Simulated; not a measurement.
**Run report: CH₇OPSi, geometry relaxation (part 3 of 3)**

The same run, continued: CH₇OPSi, SMILES C[SiH2]OP; RHF/def2-SVP. The run did not end well. It belongs to a series of runs on one base structure; here: end point B relaxed.

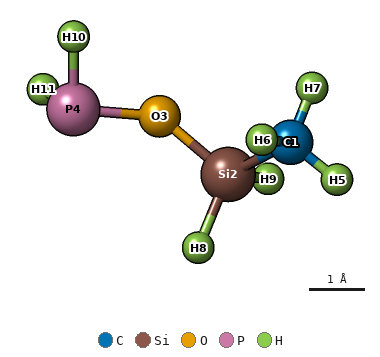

**Figure 1.** The geometry at step 33 of the log (ball-and-stick view, seen at a tilt; atoms are numbered from 1 in the order of the input).

Trajectory as extended XYZ, continued
```
11
Properties=species:S:1:pos:R:3:forces:R:3 step=25 energy=-20306.20747 accepted=F
C    -1.4009    1.1493   -0.0747    0.0091  -0.0040  -0.0051
Si   -0.2925   -0.2404    0.5215    0.0012   0.0125  -0.0214
O    -0.1526   -0.2098    2.1710    0.0335   0.0265   0.0634
P     0.7553    0.5634    3.3005   -0.0853  -0.1241   0.0924
H    -1.5144    1.1102   -1.1613   -0.0022   0.0018   0.0016
H    -0.9813    2.1248    0.1841   -0.0032  -0.0064  -0.0014
H    -2.3949    1.0771    0.3726    0.0023  -0.0027   0.0014
H     1.0566   -0.1107   -0.0825   -0.0048   0.0025  -0.0050
H    -0.8614   -1.5544    0.1572    0.0008  -0.0004  -0.0039
H    -0.2776    0.9303    4.2026    0.1185  -0.0480  -0.0573
H     1.1684   -0.5566    4.0714   -0.0698   0.1422  -0.0645
11
Properties=species:S:1:pos:R:3:forces:R:3 step=26 energy=-20306.20824
C    -1.3953    1.1509   -0.0724    0.0110   0.0011  -0.0024
Si   -0.2940   -0.2450    0.5214   -0.0075   0.0018  -0.0232
O    -0.1514   -0.2180    2.1713   -0.0081  -0.0069   0.0075
P     0.7366    0.5775    3.2981    0.0009  -0.0126   0.0255
H    -1.5111    1.1134   -1.1588   -0.0002  -0.0007   0.0016
H    -0.9694    2.1234    0.1862   -0.0032   0.0036  -0.0008
H    -2.3889    1.0843    0.3765   -0.0007  -0.0030   0.0029
H     1.0541   -0.1243   -0.0862   -0.0009   0.0060  -0.0001
H    -0.8724   -1.5543    0.1566    0.0017  -0.0079   0.0004
H    -0.2948    0.9010    4.2108    0.0247  -0.0055  -0.0047
H     1.1911   -0.5257    4.0588   -0.0178   0.0241  -0.0068
11
Properties=species:S:1:pos:R:3:forces:R:3 step=27 energy=-20306.20876
C    -1.4014    1.1488   -0.0751    0.0016  -0.0061  -0.0038
Si   -0.2918   -0.2393    0.5212    0.0070   0.0155  -0.0239
O    -0.1500   -0.2074    2.1707   -0.0070  -0.0063   0.0202
P     0.7578    0.5597    3.3013   -0.0158  -0.0322   0.0423
H    -1.5161    1.1090   -1.1616   -0.0008  -0.0003   0.0017
H    -0.9828    2.1246    0.1828   -0.0002   0.0008   0.0008
H    -2.3947    1.0754    0.3732   -0.0038   0.0001   0.0021
H     1.0558   -0.1082   -0.0853    0.0021   0.0003  -0.0015
H    -0.8598   -1.5536    0.1573   -0.0008  -0.0054  -0.0005
H    -0.2693    0.9303    4.2017    0.0311  -0.0007  -0.0159
H     1.1570   -0.5560    4.0761   -0.0135   0.0342  -0.0215
11
Properties=species:S:1:pos:R:3:forces:R:3 step=28 energy=-20306.20923
C    -1.4113    1.1451   -0.0791    0.0041  -0.0018  -0.0037
Si   -0.2866   -0.2291    0.5207    0.0028   0.0060  -0.0185
O    -0.1482   -0.1916    2.1700    0.0100   0.0104   0.0443
P     0.7881    0.5306    3.3079   -0.0549  -0.0709   0.0657
H    -1.5246    1.1019   -1.1656   -0.0005   0.0002   0.0015
H    -1.0040    2.1261    0.1775   -0.0017  -0.0004  -0.0004
H    -2.4041    1.0614    0.3685    0.0001  -0.0013   0.0022
H     1.0607   -0.0862   -0.0840    0.0003   0.0044  -0.0005
H    -0.8408   -1.5498    0.1580    0.0011  -0.0040  -0.0026
H    -0.2301    0.9767    4.1878    0.0712  -0.0286  -0.0405
H     1.1055   -0.6019    4.1004   -0.0325   0.0861  -0.0475
11
Properties=species:S:1:pos:R:3:forces:R:3 step=29 energy=-20306.20960
C    -1.4130    1.1442   -0.0793    0.0070   0.0027   0.0013
Si   -0.2852   -0.2272    0.5211   -0.0055  -0.0006  -0.0226
O    -0.1483   -0.1906    2.1707    0.0034   0.0057   0.0232
P     0.7935    0.5242    3.3081   -0.0446  -0.0500   0.0579
H    -1.5261    1.1008   -1.1658    0.0009  -0.0012   0.0019
H    -1.0080    2.1261    0.1774   -0.0034   0.0017  -0.0013
H    -2.4058    1.0582    0.3682    0.0012  -0.0017   0.0022
H     1.0621   -0.0818   -0.0830    0.0005   0.0059   0.0026
H    -0.8375   -1.5482    0.1562    0.0039  -0.0067   0.0003
H    -0.2210    0.9857    4.1831    0.0600  -0.0210  -0.0304
H     1.0940   -0.6081    4.1055   -0.0233   0.0650  -0.0352
11
Properties=species:S:1:pos:R:3:forces:R:3 step=30 energy=-20306.21066
C    -1.4210    1.1411   -0.0796   -0.0049  -0.0066   0.0059
Si   -0.2823   -0.2211    0.5211    0.0079   0.0041  -0.0050
O    -0.1534   -0.1870    2.1722   -0.0031   0.0090   0.0025
P     0.8169    0.4926    3.3071   -0.0310  -0.0113   0.0288
H    -1.5322    1.0965   -1.1662   -0.0009   0.0007  -0.0005
H    -1.0263    2.1271    0.1778    0.0004  -0.0059   0.0004
H    -2.4134    1.0451    0.3668    0.0028   0.0009  -0.0023
H     1.0670   -0.0572   -0.0740   -0.0013   0.0002   0.0013
H    -0.8169   -1.5478    0.1487    0.0015   0.0045   0.0005
H    -0.1753    1.0331    4.1617    0.0478  -0.0318  -0.0227
H     1.0414   -0.6391    4.1267   -0.0192   0.0361  -0.0088
11
Properties=species:S:1:pos:R:3:forces:R:3 step=31 energy=-20306.21099
C    -1.4324    1.1362   -0.0804    0.0110   0.0025  -0.0003
Si   -0.2763   -0.2110    0.5203   -0.0195  -0.0203   0.0185
O    -0.1593   -0.1799    2.1731    0.0455   0.0443   0.0042
P     0.8480    0.4530    3.3049   -0.1282  -0.0898   0.1153
H    -1.5408    1.0910   -1.1673   -0.0019   0.0035  -0.0014
H    -1.0506    2.1266    0.1789   -0.0046  -0.0030  -0.0017
H    -2.4246    1.0273    0.3639    0.0109  -0.0050  -0.0005
H     1.0760   -0.0291   -0.0629   -0.0097   0.0074  -0.0021
H    -0.7927   -1.5427    0.1391    0.0075   0.0025  -0.0026
H    -0.1130    1.0869    4.1356    0.0921  -0.0460  -0.0623
H     0.9701   -0.6749    4.1572   -0.0031   0.1038  -0.0670
11
Properties=species:S:1:pos:R:3:forces:R:3 step=32 energy=-20306.21159
C    -1.4310    1.1364   -0.0814   -0.0078  -0.0063   0.0079
Si   -0.2782   -0.2127    0.5210    0.0032   0.0036  -0.0037
O    -0.1594   -0.1796    2.1735    0.0270   0.0309   0.0124
P     0.8452    0.4548    3.3063   -0.0609  -0.0518   0.0473
H    -1.5386    1.0930   -1.1684    0.0011  -0.0009   0.0011
H    -1.0492    2.1264    0.1797   -0.0006  -0.0048   0.0006
H    -2.4233    1.0270    0.3620    0.0005   0.0032  -0.0025
H     1.0721   -0.0289   -0.0656    0.0010  -0.0034   0.0047
H    -0.7939   -1.5446    0.1400    0.0019   0.0023   0.0028
H    -0.1138    1.0823    4.1391    0.0384  -0.0189  -0.0335
H     0.9745   -0.6708    4.1559   -0.0037   0.0460  -0.0372
11
Properties=species:S:1:pos:R:3:forces:R:3 step=33 energy=-20306.21260
C    -1.4397    1.1329   -0.0926    0.0031  -0.0055   0.0151
Si   -0.2768   -0.2002    0.5252   -0.0024   0.0085  -0.0206
O    -0.1654   -0.1456    2.1763    0.0049   0.0112   0.0239
P     0.8624    0.4319    3.3170   -0.0105  -0.0021  -0.0063
H    -1.5419    1.0816   -1.1795   -0.0008  -0.0009  -0.0090
H    -1.0676    2.1275    0.1647   -0.0020   0.0005  -0.0016
H    -2.4328    1.0176    0.3474   -0.0002   0.0003  -0.0013
H     1.0750   -0.0126   -0.0568    0.0000   0.0000   0.0002
H    -0.7802   -1.5396    0.1538    0.0027  -0.0025   0.0028
H    -0.0689    1.0934    4.1516    0.0070  -0.0032  -0.0079
H     0.9404   -0.7037    4.1551   -0.0018  -0.0062   0.0048
11
Properties=species:S:1:pos:R:3:forces:R:3 step=34 energy=-20306.20621 accepted=F
C    -1.4728    1.1200   -0.1344    0.0304  -0.0109   0.0396
Si   -0.2721   -0.1525    0.5406   -0.0048   0.0312  -0.0029
O    -0.1870   -0.0208    2.1881    0.3339   0.0994   0.3388
P     0.9324    0.3386    3.3552   -0.5374  -0.2427  -0.1068
H    -1.5575    1.0370   -1.2209    0.0048  -0.0002  -0.0014
H    -1.1390    2.1334    0.1049   -0.0119  -0.0322  -0.0160
H    -2.4675    0.9811    0.2953    0.0057  -0.0005  -0.0027
H     1.0827    0.0578   -0.0273   -0.0023  -0.0010  -0.0152
H    -0.7219   -1.5227    0.2034    0.0052   0.0267   0.0091
H     0.1080    1.1430    4.1928    0.1677  -0.1775  -0.0959
H     0.7993   -0.8317    4.1645    0.0087   0.3078  -0.1469
11
Properties=species:S:1:pos:R:3:forces:R:3 step=35 energy=-20306.21217 accepted=F
C    -1.4413    1.1324   -0.0918   -0.0328   0.0309  -0.1942
Si   -0.2768   -0.1949    0.5248    0.0210  -0.1004   0.0418
O    -0.1665   -0.1423    2.1770    0.0064   0.0215  -0.0034
P     0.8658    0.4256    3.3177   -0.0047   0.0024  -0.0009
H    -1.5420    1.0784   -1.1836    0.0103   0.0096   0.1595
H    -1.0721    2.1286    0.1625    0.0017   0.0055   0.0014
H    -2.4348    1.0165    0.3460   -0.0107  -0.0069   0.0059
H     1.0753   -0.0092   -0.0563    0.0033   0.0156  -0.0041
H    -0.7754   -1.5390    0.1586    0.0017   0.0279  -0.0095
H    -0.0600    1.0966    4.1503    0.0060   0.0021  -0.0004
H     0.9322   -0.7096    4.1572   -0.0022  -0.0082   0.0039
11
Properties=species:S:1:pos:R:3:forces:R:3 step=36 energy=-20306.21269
C    -1.4405    1.1326   -0.0934    0.0026  -0.0048   0.0134
Si   -0.2766   -0.1990    0.5255   -0.0023   0.0075  -0.0183
O    -0.1659   -0.1431    2.1767    0.0034   0.0099   0.0198
P     0.8642    0.4292    3.3177   -0.0084  -0.0018  -0.0042
H    -1.5424    1.0806   -1.1803   -0.0006  -0.0010  -0.0079
H    -1.0694    2.1276    0.1635   -0.0019   0.0003  -0.0015
H    -2.4336    1.0166    0.3464   -0.0002   0.0001  -0.0012
H     1.0753   -0.0107   -0.0561    0.0002   0.0002   0.0002
H    -0.7785   -1.5391    0.1546    0.0026  -0.0022   0.0026
H    -0.0643    1.0953    4.1518    0.0067  -0.0027  -0.0070
H     0.9363   -0.7067    4.1559   -0.0021  -0.0056   0.0041
11
Properties=species:S:1:pos:R:3:forces:R:3 step=37 energy=-20306.21340
C    -1.4564    1.1261   -0.1083    0.0013   0.0049  -0.0082
Si   -0.2726   -0.1777    0.5297   -0.0031  -0.0017   0.0334
O    -0.1765   -0.0968    2.1818    0.0914   0.0428   0.0640
P     0.8985    0.3790    3.3310   -0.1524  -0.0868   0.0059
H    -1.5522    1.0613   -1.1954    0.0005   0.0003   0.0068
H    -1.1039    2.1302    0.1405   -0.0033  -0.0089  -0.0024
H    -2.4494    0.9975    0.3280    0.0033  -0.0025  -0.0003
H     1.0810    0.0265   -0.0425   -0.0008   0.0020  -0.0030
H    -0.7474   -1.5313    0.1688    0.0034   0.0064  -0.0015
H     0.0252    1.1314    4.1565    0.0627  -0.0506  -0.0384
H     0.8583   -0.7629    4.1721   -0.0032   0.0943  -0.0562
11
Properties=species:S:1:pos:R:3:forces:R:3 step=38 energy=-20306.21421
C    -1.4590    1.1249   -0.1119    0.0051   0.0019   0.0090
Si   -0.2717   -0.1726    0.5331   -0.0085  -0.0033  -0.0071
O    -0.1770   -0.0845    2.1842    0.0199   0.0151  -0.0095
P     0.9030    0.3698    3.3323   -0.0704  -0.0471   0.0569
H    -1.5525    1.0566   -1.1989    0.0023  -0.0021   0.0019
H    -1.1109    2.1309    0.1351   -0.0042  -0.0067  -0.0033
H    -2.4523    0.9935    0.3229    0.0013  -0.0005  -0.0006
H     1.0815    0.0328   -0.0396   -0.0005   0.0027   0.0019
H    -0.7424   -1.5285    0.1753    0.0033   0.0044   0.0026
H     0.0425    1.1320    4.1597    0.0448  -0.0246  -0.0199
H     0.8434   -0.7716    4.1700    0.0069   0.0605  -0.0320
11
Properties=species:S:1:pos:R:3:forces:R:3 step=39 energy=-20306.21524
C    -1.4691    1.1206   -0.1240    0.0081  -0.0037   0.0171
Si   -0.2694   -0.1565    0.5383   -0.0106   0.0022  -0.0268
O    -0.1828   -0.0461    2.1878    0.0248   0.0184   0.0334
P     0.9198    0.3354    3.3415   -0.0551  -0.0328   0.0306
H    -1.5559    1.0414   -1.2107    0.0017  -0.0008  -0.0015
H    -1.1350    2.1328    0.1166   -0.0036  -0.0083  -0.0045
H    -2.4629    0.9800    0.3069    0.0017   0.0004  -0.0010
H     1.0844    0.0574   -0.0302   -0.0026   0.0000  -0.0002
H    -0.7236   -1.5213    0.1914    0.0053   0.0049   0.0014
H     0.1063    1.1443    4.1715    0.0316  -0.0330  -0.0213
H     0.7926   -0.8047    4.1730   -0.0014   0.0527  -0.0273
11
Properties=species:S:1:pos:R:3:forces:R:3 step=40 energy=-20306.20621 accepted=F
C    -1.4990    1.1073   -0.1596    0.0302  -0.0074   0.0207
Si   -0.2612   -0.1062    0.5546   -0.0293   0.0153  -0.0132
O    -0.1959    0.0768    2.1989    0.3770   0.0538   0.3595
P     0.9690    0.2320    3.3684   -0.6223  -0.1238  -0.0333
H    -1.5676    0.9920   -1.2451    0.0058   0.0106   0.0224
H    -1.2061    2.1385    0.0574   -0.0108  -0.0521  -0.0168
H    -2.4933    0.9413    0.2618    0.0172   0.0012  -0.0002
H     1.0927    0.1304   -0.0054   -0.0114  -0.0038  -0.0174
H    -0.6652   -1.4986    0.2447    0.0134   0.0337   0.0041
H     0.2970    1.1704    4.2093    0.1639  -0.2710  -0.1536
H     0.6340   -0.9006    4.1773    0.0663   0.3434  -0.1722
```

The run was set up as follows.

Input file
```yaml
crystal:
  periodic: [false, false, false]
  atoms:
    - { symbol: C, position_ang: [-1.2365, 1.13, -0.0517] }
    - { symbol: Si, position_ang: [-0.4013, -0.2632, 0.6953] }
    - { symbol: O, position_ang: [-0.58719, -0.32154, 2.32164] }
    - { symbol: P, position_ang: [0.29384, 0.72626, 3.22141] }
    - { symbol: H, position_ang: [-1.1994, 1.1598, -1.1722] }
    - { symbol: H, position_ang: [-0.8776, 2.1404, 0.2951] }
    - { symbol: H, position_ang: [-2.3231, 1.1551, 0.1914] }
    - { symbol: H, position_ang: [1.02056, -0.24858, 0.37864] }
    - { symbol: H, position_ang: [-0.98797, -1.54659, 0.11378] }
    - { symbol: H, position_ang: [-0.10533, 0.38641, 4.46208] }
    - { symbol: H, position_ang: [1.50855, -0.03477, 3.2068] }
basis:
  gaussian: { orbitals: def2-SVP }
hamiltonian:
  xc: hf
relax:
  f_tol: 0.015
  max_steps: 40
output:
  orbitals: {}
```

Launch command:
```bash
dft run input.yaml --threads 1 --pin off --max-ram 2048MiB --backend cpu --events-out ev --progress --plain --runs-dir out
```

Outcome

```json
{"quantity": "outcome", "value": "not converged"}
{"quantity": "hardware", "value": "1 thread of an x86-64 CPU, shared host"}
{"quantity": "wall time", "value": "72 s"}
{"quantity": "peak memory", "value": "0.2 GiB"}
```

Diagnosis

The run did not converge: “geometry relaxation did not converge after 40 steps: max|allowed force component| = 5.51e-2 eV/Å (threshold 1.5e-2). Raise `relax.max_steps` over both its present limit and 40, loosen `relax.f_tol`, or start from a geometry closer to equilibrium …” Its last values aren't those of a finished run.
